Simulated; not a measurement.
# Geometry relaxation, with input and output: GeB31P32 (charge −1) (part 1 of 2)

- system: GeB31P32 (defect cell, 64 atoms in the cell, total charge −1)
- method: DFT, PBEsol, PAW, plane waves

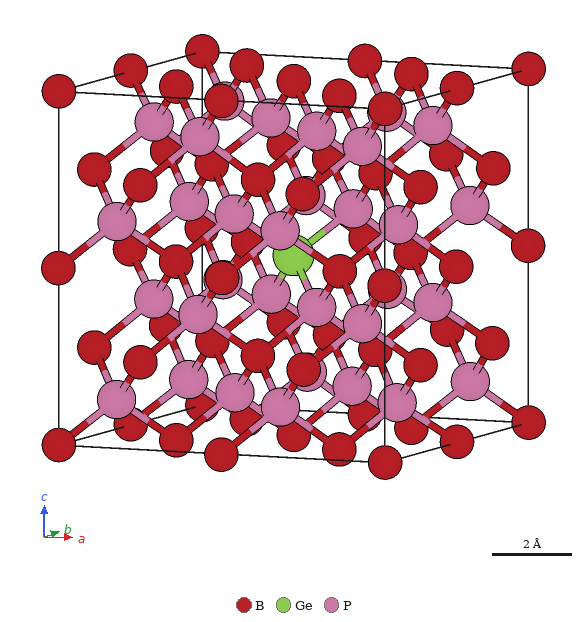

*The input geometry (ball-and-stick view of the cell of the calculation, seen slightly off an axis).*

Near neighbours in the crystal (not all of them lie inside the picture): B has 4 P at 1.88 to 2.02 Å; Ge has 4 P at 1.96 to 1.99 Å; P has 4 B at 1.89 to 2.02 Å; P has 3 B at 1.88 to 1.99 Å and 1 Ge at 1.96 to 1.99 Å.

Results in brief:

| quantity | value |
| --- | --- |
| outcome | converged |
| electrons treated | 268 |
| free energy | −32681.5877 eV |
| Fermi energy | 10.999 eV |
| largest force (length of the vector) at the end | 0.025 eV/Å |
| hardware | 8 threads of Intel Xeon @ 2.90GHz, 18 GiB of memory available, shared host |
| wall time | 19 s (CPU time 1.9 min) |
| peak memory | 1.3 GiB |

Remarks:

The k-point mesh is coarse for a cell of this size, so the results may not be converged.

The input:
```yaml
crystal:
  lattice:
    - [9.040378, 0.000000, 0.000000]
    - [0.000000, 9.040378, 0.000000]
    - [0.000000, 0.000000, 9.040378]
  atoms:
    - { symbol: B, position: [0.000862, 0.000188, 0.000578] }
    - { symbol: B, position: [0.998859, 0.000718, 0.500489] }
    - { symbol: B, position: [0.000134, 0.502592, 0.002422] }
    - { symbol: B, position: [0.999651, 0.498312, 0.497982] }
    - { symbol: B, position: [0.499522, 0.999071, 0.998254] }
    - { symbol: B, position: [0.501053, 0.000177, 0.497779] }
    - { symbol: B, position: [0.502399, 0.497161, 0.998013] }
    - { symbol: B, position: [0.251636, 0.248153, 0.998397] }
    - { symbol: B, position: [0.249108, 0.252135, 0.503001] }
    - { symbol: B, position: [0.248658, 0.746579, 0.001539] }
    - { symbol: B, position: [0.250085, 0.751468, 0.502404] }
    - { symbol: B, position: [0.750015, 0.251464, 0.996829] }
    - { symbol: B, position: [0.752993, 0.247916, 0.500895] }
    - { symbol: B, position: [0.751266, 0.750914, 0.001748] }
    - { symbol: B, position: [0.748167, 0.752242, 0.496117] }
    - { symbol: B, position: [0.250212, 0.001267, 0.246709] }
    - { symbol: B, position: [0.249576, 0.002371, 0.746967] }
    - { symbol: B, position: [0.251905, 0.499384, 0.251071] }
    - { symbol: B, position: [0.249178, 0.501100, 0.750173] }
    - { symbol: B, position: [0.750638, 0.001214, 0.250916] }
    - { symbol: B, position: [0.750547, 0.995047, 0.747608] }
    - { symbol: B, position: [0.749865, 0.502786, 0.249943] }
    - { symbol: B, position: [0.752644, 0.497887, 0.750425] }
    - { symbol: B, position: [0.998099, 0.253186, 0.247284] }
    - { symbol: B, position: [0.999064, 0.251034, 0.750933] }
    - { symbol: B, position: [0.998637, 0.752346, 0.252789] }
    - { symbol: B, position: [0.003661, 0.747938, 0.748217] }
    - { symbol: B, position: [0.501903, 0.248153, 0.249296] }
    - { symbol: B, position: [0.498644, 0.256051, 0.746231] }
    - { symbol: B, position: [0.502336, 0.749358, 0.252389] }
    - { symbol: B, position: [0.499466, 0.749579, 0.751012] }
    - { symbol: Ge, position: [0.500308, 0.499687, 0.505440] }
    - { symbol: P, position: [0.123898, 0.122244, 0.121363] }
    - { symbol: P, position: [0.124237, 0.124281, 0.624374] }
    - { symbol: P, position: [0.124540, 0.623612, 0.121257] }
    - { symbol: P, position: [0.125523, 0.625307, 0.624181] }
    - { symbol: P, position: [0.625453, 0.124173, 0.124869] }
    - { symbol: P, position: [0.624565, 0.124184, 0.623350] }
    - { symbol: P, position: [0.625742, 0.623051, 0.127369] }
    - { symbol: P, position: [0.627913, 0.625889, 0.628716] }
    - { symbol: P, position: [0.375716, 0.375183, 0.124664] }
    - { symbol: P, position: [0.373717, 0.374044, 0.629879] }
    - { symbol: P, position: [0.376901, 0.876637, 0.126114] }
    - { symbol: P, position: [0.374905, 0.871751, 0.625769] }
    - { symbol: P, position: [0.874429, 0.371196, 0.121544] }
    - { symbol: P, position: [0.875905, 0.377029, 0.624181] }
    - { symbol: P, position: [0.876387, 0.877021, 0.124230] }
    - { symbol: P, position: [0.876544, 0.873469, 0.622377] }
    - { symbol: P, position: [0.373224, 0.122817, 0.374209] }
    - { symbol: P, position: [0.375346, 0.131573, 0.876071] }
    - { symbol: P, position: [0.376419, 0.626709, 0.374989] }
    - { symbol: P, position: [0.377007, 0.622306, 0.873595] }
    - { symbol: P, position: [0.875587, 0.126957, 0.372858] }
    - { symbol: P, position: [0.875757, 0.125238, 0.874253] }
    - { symbol: P, position: [0.873494, 0.622990, 0.376186] }
    - { symbol: P, position: [0.874058, 0.621156, 0.876954] }
    - { symbol: P, position: [0.126936, 0.374645, 0.377081] }
    - { symbol: P, position: [0.126630, 0.378137, 0.877243] }
    - { symbol: P, position: [0.119501, 0.873899, 0.375142] }
    - { symbol: P, position: [0.124657, 0.874743, 0.880221] }
    - { symbol: P, position: [0.625304, 0.376844, 0.378049] }
    - { symbol: P, position: [0.626488, 0.374380, 0.876666] }
    - { symbol: P, position: [0.622047, 0.877194, 0.372506] }
    - { symbol: P, position: [0.621381, 0.874420, 0.873484] }
  symmetry: { detect: false }
kpoints:
  mp_grid: { grid: [1, 1, 1], shift: [0.25, 0.25, 0.25] }
hamiltonian:
  xc: pbesol
total_charge: -1
scf:
  occupations: { method: fermi_dirac, width: 0.01 }
relax:
  f_tol: 0.03
  max_steps: 80
  escape_saddle: false
  adjacent_minimum: "off"
output:
  forces: true
  eigenvalues: true
  populations: true
  charged_corrections: { epsilon: 11 }
```

Launch command:
```bash
dft run in.yaml --threads 8 --pin off --max-ram 17100MiB --runs-dir r --events-out ev --progress --plain
```

Output:
```
Pseudopotentials: kind: paw
Functional definition: PBEsol
  exchange = pbesol_x
  correlation = pbesol_c
Crystal: 64 atoms, lattice volume = 738.856 Å³
Basis set: ecut = 420 eV, 14411 PW (Γ), exchange–correlation on 128×128×128 points (8 copies of the dense FFT grid, shifted against one another)
Bands: 198, of which v1, the nominal top of the filled ones, is band 134 counted from 1 (133 counted from 0)
Symmetry: 1 space group operations
k-points: 1
Non-local potential: B, projectors of the file, l = 0: 2, l = 1: 2, l = 2: 1
Non-local potential: Ge, projectors of the file, l = 0: 2, l = 1: 2, l = 2: 3, l = 3: 1
Non-local potential: P, projectors of the file, l = 0: 2, l = 1: 2, l = 2: 2
PAW form: soft (Blöchl's): semilocal exchange-correlation on the pseudo side does not see the compensation charge
PAW frozen core: B, regenerated for the run's functional, and the local potential with it (the file was generated under x = pbe(κ = 0.804, μ = 0.2195149727645171), c = pbe(β = 0.06672455060314922))
PAW frozen core: Ge, regenerated for the run's functional, and the local potential with it (the file was generated under x = pbe(κ = 0.804, μ = 0.2195149727645171), c = pbe(β = 0.06672455060314922))
PAW frozen core: P, regenerated for the run's functional, and the local potential with it (the file was generated under x = pbe(κ = 0.804, μ = 0.2195149727645171), c = pbe(β = 0.06672455060314922))
PAW one-centre angular grid: B, 110 points (default); XC on 64 Gauss nodes
PAW one-centre angular grid: Ge, 590 points (default); XC on 64 Gauss nodes
PAW one-centre angular grid: P, 110 points (default); XC on 64 Gauss nodes
Initial density: superposition of atomic densities (neutral atoms scaled as one to the charged cell's electrons: chi_scale 0, normalization atom), corrected by the library's trained network
Initial wavefunctions: pseudopotential atomic-orbital guess
Functional: x = pbesol(κ = 0.804, μ = 0.12345679012345678), c = pbesol(β = 0.046)
SCF iter   1: F=—  HF=-32677.594376 eV  |F-HF|=—  |Δ(HF+E_count)|=         —  Δρ=7.61e-3  dr2=5.91e-1  ethr=1.77e-3  ⟨swp⟩=8.0  Hψ=995  notcnv=0  defer=24
preconditioner: auto → Kerker (q_TF=auto, 2.304 Å⁻¹)  [metal: Δε(μ)=0.017 eV  Ē_g=10.725 eV  σ=0.010 eV  W_gap=0.39  n_scr=146 (ndim 8)  ℏωp=21.9 eV  f_vac=0.000  D(μ)=84.52/eV (n_scr^D=1188)]
SCF iter   2: F=—  HF=-32677.476811 eV  |F-HF|=—  |Δ(HF+E_count)|=   1.18e-1  Δρ=4.09e-3  dr2=2.10e-1  ethr=2.21e-4  ⟨swp⟩=2.0  Hψ=372  notcnv=0  defer=54
SCF iter   3: F=—  HF=-32677.430982 eV  |F-HF|=—  |Δ(HF+E_count)|=   4.58e-2  Δρ=1.42e-3  dr2=2.81e-2  ethr=7.83e-5  ⟨swp⟩=2.0  Hψ=288  notcnv=0  defer=54
SCF iter   4: F=—  HF=-32677.420136 eV  |F-HF|=—  |Δ(HF+E_count)|=   1.08e-2  Δρ=5.12e-4  dr2=4.11e-3  ethr=1.05e-5  ⟨swp⟩=5.0  Hψ=298  notcnv=0  defer=54
SCF iter   5: F=—  HF=-32677.420557 eV  |F-HF|=—  |Δ(HF+E_count)|=   4.21e-4  Δρ=1.47e-4  dr2=4.94e-4  ethr=1.53e-6  ⟨swp⟩=2.0  Hψ=333  notcnv=0  defer=54
SCF iter   6: F=—  HF=-32677.420503 eV  |F-HF|=—  |Δ(HF+E_count)|=   5.41e-5  Δρ=5.97e-5  dr2=8.13e-5  ethr=1.84e-7  ⟨swp⟩=2.0  Hψ=279  notcnv=0  defer=54
SCF iter   7: F=-32677.420482 eV  HF=-32677.420492 eV  |F-HF|=9.70e-6  |Δ(HF+E_count)|=   1.10e-5  Δρ=2.27e-5  dr2=1.35e-5  ethr=8.40e-9  ⟨swp⟩=13.0  Hψ=1120  notcnv=0
SCF 1 converged in 7 iterations: F = -32677.420482 eV  dr2 = 1.35e-5
  greatest PAW one-centre occupation: 0.999 electrons in one spin orbital (limit 2), on the Ge atom at site 31 (counted from 0), in its partial waves of l = 2
relax step   1: F+E_penalty+E_count = -32677.42048234 eV  Δ(F+E_penalty+E_count) = +0.000e0 eV  max|allowed force component| = 4.890e0 eV/Å  Δτ_max = 0.0000 Å  (7 SCF iters, dr2 threshold 2.25e-5 eV, accepted)
Initial density: handed on by an earlier stage of this run
Initial wavefunctions: those handed on with the density
iter 1 solved again at ethr=2.13e-4 eV; its pass at ethr=3.10e-3 eV (dr2=5.71e-1 eV) is discarded
SCF iter   1: F=—  HF=-32681.183079 eV  |F-HF|=—  |Δ(HF+E_count)|=         —  Δρ=8.59e-3  dr2=5.56e-1  ethr=2.13e-4  ⟨swp⟩=2.0  Hψ=803  notcnv=0  defer=53
preconditioner: auto → Resta (q_TF=auto, 2.304 Å⁻¹)  ε∞=5.2  [insulator: Δε(μ)=0.141 eV  Ē_g=10.740 eV  σ=0.010 eV  W_gap=1.00  n_scr=146 (ndim 8)  ℏωp=21.9 eV  f_vac=0.000  D(μ)=0.41/eV (n_scr^D=0)  ε∞_Penn≈5.2]
SCF iter   2: F=—  HF=-32681.081617 eV  |F-HF|=—  |Δ(HF+E_count)|=   1.01e-1  Δρ=4.49e-3  dr2=1.29e-1  ethr=2.07e-4  ⟨swp⟩=3.0  Hψ=261  notcnv=0  defer=53
SCF iter   3: F=—  HF=-32681.057455 eV  |F-HF|=—  |Δ(HF+E_count)|=   2.42e-2  Δρ=7.88e-4  dr2=4.43e-3  ethr=4.81e-5  ⟨swp⟩=4.0  Hψ=292  notcnv=0  defer=55
SCF iter   4: F=—  HF=-32681.057643 eV  |F-HF|=—  |Δ(HF+E_count)|=   1.88e-4  Δρ=2.56e-4  dr2=5.75e-4  ethr=1.65e-6  ⟨swp⟩=2.0  Hψ=341  notcnv=0  defer=55
SCF iter   5: F=—  HF=-32681.057419 eV  |F-HF|=—  |Δ(HF+E_count)|=   2.24e-4  Δρ=9.39e-5  dr2=5.85e-5  ethr=2.15e-7  ⟨swp⟩=2.0  Hψ=277  notcnv=0  defer=55
SCF iter   6: F=-32681.057424 eV  HF=-32681.057423 eV  |F-HF|=1.01e-6  |Δ(HF+E_count)|=   4.32e-6  Δρ=2.73e-5  dr2=4.93e-6  ethr=2.18e-8  ⟨swp⟩=13.0  Hψ=994  notcnv=0
SCF 2 converged in 6 iterations: F = -32681.057424 eV  dr2 = 4.93e-6
  greatest PAW one-centre occupation: 0.998 electrons in one spin orbital (limit 2), on the Ge atom at site 31 (counted from 0), in its partial waves of l = 2
relax step   2: F+E_penalty+E_count = -32681.05742434 eV  Δ(F+E_penalty+E_count) = -3.637e0 eV  max|allowed force component| = 1.247e0 eV/Å  Δτ_max = 0.1987 Å  (6 SCF iters, dr2 threshold 1.00e-4 eV, accepted)
SCF iter   1: F=—  HF=-32681.597985 eV  |F-HF|=—  |Δ(HF+E_count)|=         —  Δρ=5.26e-3  dr2=1.85e-1  ethr=8.29e-4  ⟨swp⟩=5.0  Hψ=426  notcnv=0  defer=53
preconditioner: auto → Resta (q_TF=auto, 2.304 Å⁻¹)  ε∞=5.2  [insulator: Δε(μ)=0.286 eV  Ē_g=10.755 eV  σ=0.010 eV  W_gap=1.00  n_scr=146 (ndim 8)  ℏωp=21.9 eV  f_vac=0.000  D(μ)=0.00/eV (n_scr^D=0)  ε∞_Penn≈5.2]
SCF iter   2: F=—  HF=-32681.559237 eV  |F-HF|=—  |Δ(HF+E_count)|=   3.87e-2  Δρ=2.74e-3  dr2=3.95e-2  ethr=6.89e-5  ⟨swp⟩=2.0  Hψ=242  notcnv=0  defer=53
SCF iter   3: F=—  HF=-32681.550303 eV  |F-HF|=—  |Δ(HF+E_count)|=   8.93e-3  Δρ=3.58e-4  dr2=8.92e-4  ethr=1.47e-5  ⟨swp⟩=3.0  Hψ=248  notcnv=0  defer=53
SCF iter   4: F=-32681.550223 eV  HF=-32681.550247 eV  |F-HF|=2.44e-5  |Δ(HF+E_count)|=   5.56e-5  Δρ=9.12e-5  dr2=7.38e-5  ethr=3.63e-8  ⟨swp⟩=13.0  Hψ=1273  notcnv=0
SCF 3 converged in 4 iterations: F = -32681.550223 eV  dr2 = 7.38e-5
relax step   3: F+E_penalty+E_count = -32681.55022286 eV  Δ(F+E_penalty+E_count) = -4.928e-1 eV  max|allowed force component| = 3.261e-1 eV/Å  Δτ_max = 0.1210 Å  (4 SCF iters, dr2 threshold 9.72e-5 eV, accepted)
SCF iter   1: F=—  HF=-32681.587791 eV  |F-HF|=—  |Δ(HF+E_count)|=         —  Δρ=1.10e-3  dr2=7.23e-3  ethr=3.65e-5  ⟨swp⟩=4.0  Hψ=533  notcnv=0  defer=53
preconditioner: auto → Resta (q_TF=auto, 2.304 Å⁻¹)  ε∞=5.2  [insulator: Δε(μ)=0.238 eV  Ē_g=10.735 eV  σ=0.010 eV  W_gap=1.00  n_scr=146 (ndim 8)  ℏωp=21.9 eV  f_vac=0.000  D(μ)=0.00/eV (n_scr^D=0)  ε∞_Penn≈5.2]
SCF iter   2: F=—  HF=-32681.586346 eV  |F-HF|=—  |Δ(HF+E_count)|=   1.44e-3  Δρ=5.52e-4  dr2=1.43e-3  ethr=2.70e-6  ⟨swp⟩=1.0  Hψ=228  notcnv=0  defer=53
SCF iter   3: F=—  HF=-32681.586456 eV  |F-HF|=—  |Δ(HF+E_count)|=   1.10e-4  Δρ=1.09e-4  dr2=6.47e-5  ethr=5.35e-7  ⟨swp⟩=3.0  Hψ=273  notcnv=0  defer=53
SCF iter   4: F=-32681.586446 eV  HF=-32681.586447 eV  |F-HF|=7.40e-7  |Δ(HF+E_count)|=   9.74e-6  Δρ=1.76e-5  dr2=2.74e-6  ethr=2.58e-9  ⟨swp⟩=14.0  Hψ=1116  notcnv=0
SCF 4 converged in 4 iterations: F = -32681.586446 eV  dr2 = 2.74e-6
relax step   4: F+E_penalty+E_count = -32681.58644582 eV  Δ(F+E_penalty+E_count) = -3.622e-2 eV  max|allowed force component| = 4.010e-2 eV/Å  Δτ_max = 0.0313 Å  (4 SCF iters, dr2 threshold 6.91e-6 eV, accepted)
SCF iter   1: F=—  HF=-32681.587400 eV  |F-HF|=—  |Δ(HF+E_count)|=         —  Δρ=2.88e-4  dr2=4.85e-4  ethr=1.68e-6  ⟨swp⟩=3.0  Hψ=391  notcnv=0  defer=53
preconditioner: auto → Resta (q_TF=auto, 2.304 Å⁻¹)  ε∞=5.2  [insulator: Δε(μ)=0.239 eV  Ē_g=10.734 eV  σ=0.010 eV  W_gap=1.00  n_scr=146 (ndim 8)  ℏωp=21.9 eV  f_vac=0.000  D(μ)=0.00/eV (n_scr^D=0)  ε∞_Penn≈5.2]
SCF iter   2: F=—  HF=-32681.587288 eV  |F-HF|=—  |Δ(HF+E_count)|=   1.12e-4  Δρ=1.49e-4  dr2=1.07e-4  ethr=1.81e-7  ⟨swp⟩=2.0  Hψ=229  notcnv=0  defer=53
SCF iter   3: F=—  HF=-32681.587222 eV  |F-HF|=—  |Δ(HF+E_count)|=   6.65e-5  Δρ=2.10e-5  dr2=2.52e-6  ethr=3.98e-8  ⟨swp⟩=3.0  Hψ=274  notcnv=0  defer=53
SCF iter   4: F=—  HF=-32681.587709 eV  |F-HF|=—  |Δ(HF+E_count)|=   4.87e-4  Δρ=4.32e-6  dr2=1.45e-7  ethr=9.40e-10  ⟨swp⟩=2.0  Hψ=279  notcnv=0  defer=53
SCF iter   5: F=-32681.587709 eV  HF=-32681.587709 eV  |F-HF|=2.37e-8  |Δ(HF+E_count)|=   8.41e-9  Δρ=1.53e-6  dr2=2.02e-8  ethr=3.73e-11  ⟨swp⟩=11.0  Hψ=1030  notcnv=0
SCF 5 converged in 5 iterations: F = -32681.587709 eV  dr2 = 2.02e-8
relax step   5: F+E_penalty+E_count = -32681.58770861 eV  Δ(F+E_penalty+E_count) = -1.263e-3 eV  max|allowed force component| = 1.530e-2 eV/Å  Δτ_max = 0.0073 Å  (5 SCF iters, accepted)
```

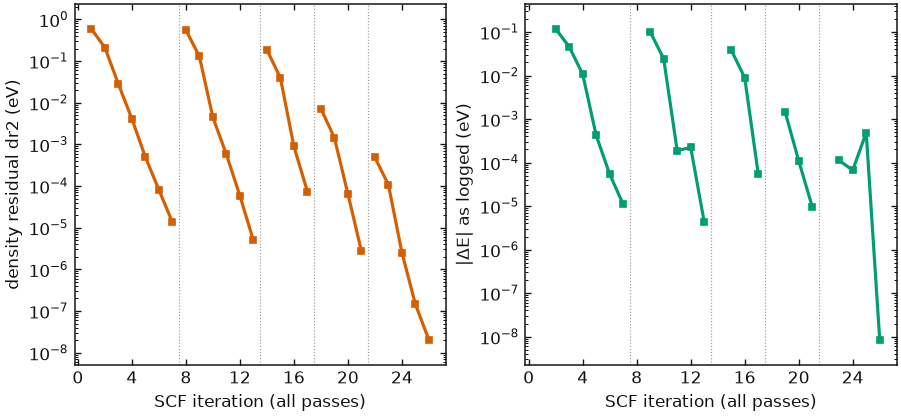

*Convergence of the self-consistent field: density residual dr2 and size of the energy change against the SCF iteration. The dotted lines part the SCF passes of the relaxation: geometry steps, rejected trials and re-solves on a re-selected basis.*

The 5 passes take 4 to 7 iterations each, 26 in all.

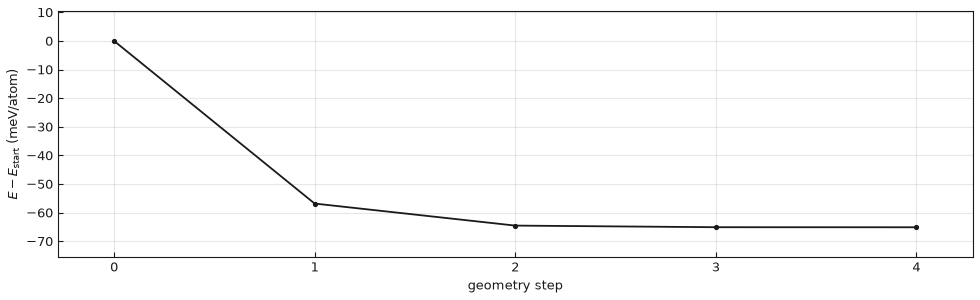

*Progress of the relaxation, step by step (the first geometry is step 0 here and step 1 in the log).*

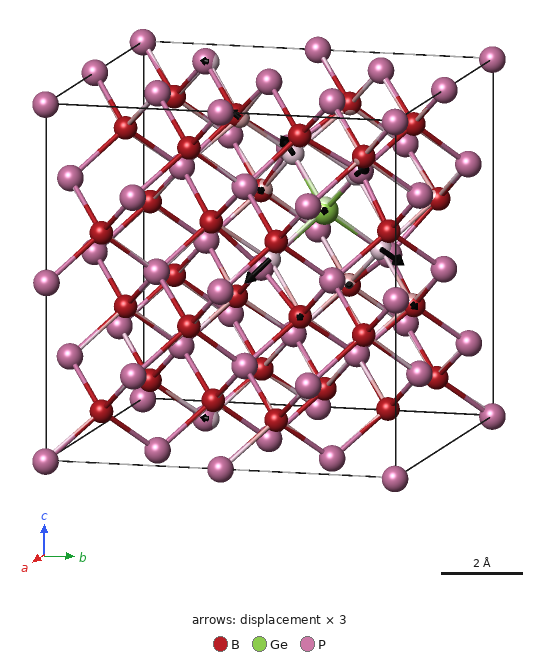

*Start (faint) and end (solid) with the displacements as black arrows, magnified 3 times (ball-and-stick view of the cell of the calculation (origin shifted), seen slightly off an axis).*

Over 4 geometry steps the energy falls by 65.1 meV per atom. Largest force component: 4.9 eV/Å at the start, 0.015 eV/Å at the end. The atom that moves furthest is P61 (0.30 Å). Largest moves by element: P 0.30 Å, B 0.12 Å, Ge 0.07 Å. The cell doesn't change. Distances before and after: Ge32–P40 1.968 → 2.242 Å, Ge32–P61 1.959 → 2.227 Å, Ge32–P42 1.966 → 2.227 Å, Ge32–P51 1.991 → 2.227 Å. Among the angles that change: P37–B28–P61 110.7° → 101.1°, B28–P61–Ge32 110.6° → 101.2°, P34–B9–P42 109.8° → 101.1°. (Atoms are counted from 1 in the order of the input.)
